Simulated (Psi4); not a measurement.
Single-point calculation, with input and output: ZnHBr

The run: single-point calculation of ZnHBr. Method and program: B3LYP/cc-pVDZ, RKS (Psi4 1.11).

The run did not end well. The geometry comes from this level: PBE0-D4/def2-TZVP.

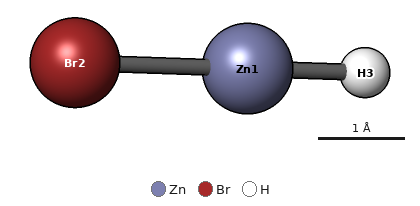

**Figure 1.** The input geometry (ball-and-stick view, seen at a tilt; atoms are numbered from 1 in the order of the input). Sticks mark near contacts.

**Input (job.inp)**
```
memory 1.6 GB

molecule {
  0 1
  Zn    -0.193800    -0.111300    -0.118200
  Br     1.589400     0.729900     0.948500
  H     -1.406500    -0.683300    -0.843500
  symmetry c1
}

set reference rks
set puream true
set scf_type cd
set dft_radial_points 99
set dft_spherical_points 590
set cholesky_tolerance 1e-05

result = energy('b3lyp/cc-pVDZ')
print_variables()
```

Hardware: 1 thread of AMD EPYC (Zen 5), 64 GiB of memory available, shared host.

Command:
```bash
psi4 job.inp job.out -n 1
```

**Output**
```
Psi4 1.11 release

   => Loading Basis Set <=

    Name: CC-PVDZ
    Role: ORBITAL
    Keyword: BASIS

         ---------------------------------------------------------
                                   SCF
                              RKS Reference
                        1 Threads,   1525 MiB Core
         ---------------------------------------------------------

  ==> Geometry <==

    Molecular point group: c1
    Full point group: C1

    Geometry (in Angstrom), charge = 0, multiplicity = 1:

       Center              X                  Y                   Z               Mass
    ------------   -----------------  -----------------  -----------------  -----------------
         ZN          -0.000000472017    -0.000000696170    -1.219112177231    63.929142010000
         BR          -0.000000472017    -0.000000696170     1.022598903618    78.918337600000
         H            0.000066902886     0.000098673947    -2.743541698588     1.007825032230

  Running in c1 symmetry.

  Rotational constants: A = 1218956656.49579  B =      0.09106  C =      0.09106 [cm^-1]
  Rotational constants: A = 36543401224633.60156  B =   2729.93101  C =   2729.93101 [MHz]
  Nuclear repulsion =  263.194240811802160

  Charge       = 0
  Multiplicity = 1
  Electrons    = 66
  Nalpha       = 33
  Nbeta        = 33

  ==> Algorithm <==

  SCF Algorithm Type is CD.
  DIIS enabled.
  MOM disabled.
  Fractional occupation disabled.
  Guess Type is SAD.
  Energy threshold   = 1.00e-06
  Density threshold  = 1.00e-06
  Integral threshold = 1.00e-12

  ==> Primary Basis <==

  Basis Set: CC-PVDZ
    Blend: CC-PVDZ
    Number of shells: 29
    Number of basis functions: 75
    Number of Cartesian functions: 83
    Spherical Harmonics?: true
    Max angular momentum: 3

  ==> DFT Potential <==

   => LibXC <=

    Version 7.1.2

   => Composite Functional: B3LYP <=

    B3LYP Hyb-GGA Exchange-Correlation Functional

    Deriv               =              1
    GGA                 =           TRUE
    Meta                =          FALSE

    Exchange Hybrid     =           TRUE
    MP2 Hybrid          =          FALSE

   => Exchange Functionals <=

    0.0800   Slater exchange
    0.7200         Becke 88

   => Exact (HF) Exchange <=

    0.2000               HF

   => Correlation Functionals <=

    0.1900   Vosko, Wilk & Nusair (VWN5_RPA)
    0.8100   Lee, Yang & Parr

   => LibXC Density Thresholds  <==

    XC_HYB_GGA_XC_B3LYP:  1.00E-15

   => Molecular Quadrature <=

    Radial Scheme          =       TREUTLER
    Pruning Scheme         =           NONE
    Nuclear Scheme         =       TREUTLER

    Blocking Scheme        =         OCTREE
    BS radius alpha        =              1
    Pruning alpha          =              1
    Radial Points          =             99
    Spherical Points       =            590
    Total Points           =         166727
    Total Blocks           =           1341
    Max Points             =            256
    Max Functions          =             75
    Weights Tolerance      =       1.00E-15

  ==> Integral Setup <==
```

**What the run reported**

- outcome: stopped at the time limit
- wall time: 90 s
- peak memory: 0.98 GiB

The run was cut off by its time limit, so the output is incomplete.
